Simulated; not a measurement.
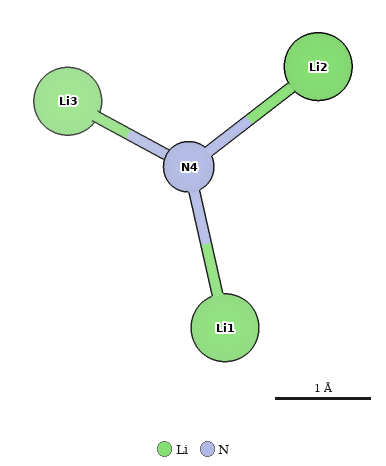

Fig. 1: The input geometry of the first run (ball-and-stick view, seen at a tilt; atoms are numbered from 1 in the order of the input). Sticks mark near contacts.

# Two runs on Li3N

System: Li3N, charge −1, multiplicity 2.
Method of the first run: UKS LC-wPBE with omega 0.3 1/bohr/def2-TZVPD.

The geometry comes from this level: PBE-D4/def2-TZVPD. Text and figures count atoms from 1; the logs count them from 0 in places.

### The input, the first run
```yaml
crystal:
  periodic: [false, false, false]
  atoms:
    - {symbol: Li, position_ang: [0.057424, -1.664702, 0.459674]}
    - {symbol: Li, position_ang: [-1.057797, 0.502609, -1.270655]}
    - {symbol: Li, position_ang: [0.797157, 1.185896, 0.971780]}
    - {symbol: N, position_ang: [0.203216, -0.023813, -0.160809]}
basis:
  gaussian: {orbitals: def2-TZVPD, initial_orbitals: start.molden}
total_charge: -1
magnetization: {spin_polarized: true, initial_magnetization: 1}
hamiltonian: {xc: {name: LC-wPBE, parameters: {omega: 0.3/bohr}}}
scf: {omitted_lower_state_checks: [starts]}
output: {orbitals: {seedname: orbitals}}
```

Launched with:
```bash
dft run in.yaml --threads 4 --pin off --events-out ev --progress --plain --max-ram 3916MiB
```

Hardware: 4 threads of AMD EPYC 7571, 15 GiB of memory available, shared host.

### Output (the first run)
```
Functional definition: LC-wPBE
  parameter omega = 0.4/bohr
  exchange = pbe_x_sr(omega) + exact_x_lr(omega)
  correlation = pbe_c
  with omega = 0.3/bohr from the input
these checks for a lower state are left out or cut short: starts
674 factors; their error is unknown
294 factors; integrals over basis functions are off by at most 3.1e-5 eV
mean field evaluation 1: about -2100.7975 eV, gradient 4.6e0 eV
mean field evaluation 2: about -2100.8579 eV, gradient 1.4e-1 eV
mean field evaluation 4: about -2100.8591 eV, gradient 5.0e-3 eV
mean field evaluation 8: about -2100.8591 eV, gradient 4.8e-5 eV
mean field -2100.85910941 eV, -77.2051482574 hartree, gradient 4.8e-6 eV, S^2 0.865273; 0 other end points of the search recorded, 0 dependent functions left out
reference -2100.85910942 eV, -77.2051482576 hartree; 9, 8 occupied and 79, 80 virtual orbitals, 674 factors
Total energy: -2100.85910942 eV, -77.2051482576 hartree
Checks for a lower state left out: starts
```

For the second run the input was changed thus:
```diff
-    - {symbol: Li, position_ang: [0.057424, -1.664702, 0.459674]}
-    - {symbol: Li, position_ang: [-1.057797, 0.502609, -1.270655]}
-    - {symbol: Li, position_ang: [0.797157, 1.185896, 0.971780]}
-    - {symbol: N, position_ang: [0.203216, -0.023813, -0.160809]}
+    - {symbol: Li, position_ang: [0.287081, -1.782983, 0.614683]}
+    - {symbol: Li, position_ang: [-1.022940, 0.763093, -1.417921]}
+    - {symbol: Li, position_ang: [0.824909, 1.141137, 0.897694]}
+    - {symbol: N, position_ang: [-0.089050, -0.121257, -0.094466]}
-magnetization: {spin_polarized: true, initial_magnetization: 1}
+magnetization: {spin_polarized: true, initial_magnetization: 3}
```

Predict how the results change.

With the same method and basis, the second run lies 3.2 kcal/mol higher. The HOMO goes from −0.25 to −0.76 eV. The LUMO goes from 2.61 to 2.18 eV.

### Output (the second run)
```
Functional definition: LC-wPBE
  parameter omega = 0.4/bohr
  exchange = pbe_x_sr(omega) + exact_x_lr(omega)
  correlation = pbe_c
  with omega = 0.3/bohr from the input
these checks for a lower state are left out or cut short: starts
674 factors; their error is unknown
294 factors; integrals over basis functions are off by at most 2.7e-5 eV
mean field evaluation 1: about -2100.6384 eV, gradient 4.5e0 eV
mean field evaluation 2: about -2100.7182 eV, gradient 2.1e-1 eV
mean field evaluation 4: about -2100.7209 eV, gradient 4.0e-2 eV
mean field evaluation 8: about -2100.7210 eV, gradient 1.8e-5 eV
mean field -2100.72095645 eV, -77.2000712297 hartree, gradient 3.8e-6 eV, S^2 3.753246; 0 other end points of the search recorded, 0 dependent functions left out
reference -2100.72095645 eV, -77.2000712299 hartree; 10, 7 occupied and 78, 81 virtual orbitals, 674 factors
Total energy: -2100.72095645 eV, -77.2000712299 hartree
Checks for a lower state left out: starts
```

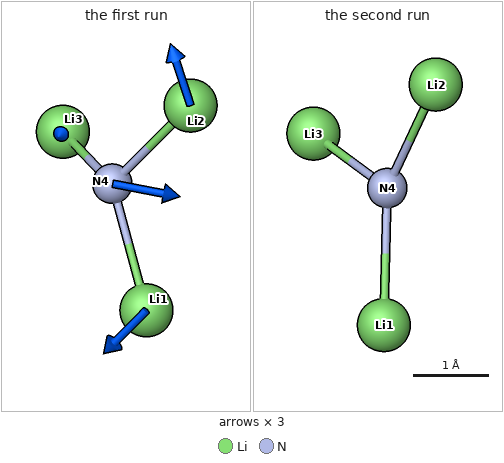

Fig. 2: The two input geometries at one scale (ball-and-stick view, seen at a tilt). The blue arrows on the first give the shifts of the atoms after the best rigid fit, magnified 3 times. The atom that moves furthest after the best rigid fit is N4 (0.31 Å). By element the largest moves are N 0.31 Å, Li 0.30 Å. Among the contacts that change: Li1–N4 1.760 → 1.845 Å.

### The two runs side by side

| quantity | the first run | the second run |
| --- | --- | --- |
| outcome | converged | converged |
| total energy (hartree) | −77.205148 | −77.200071 |
| HOMO (eV) | −0.25 | −0.76 |
| LUMO (eV) | 2.61 | 2.18 |
| ⟨S²⟩ | 0.865 | 3.753 |
| basis functions | 88 | 88 |
| wall time (shared host) | 4.3 s | 4 s |

For the first run: ⟨S²⟩ is 0.87 against 0.75 for a pure state: the solution is spin-contaminated.
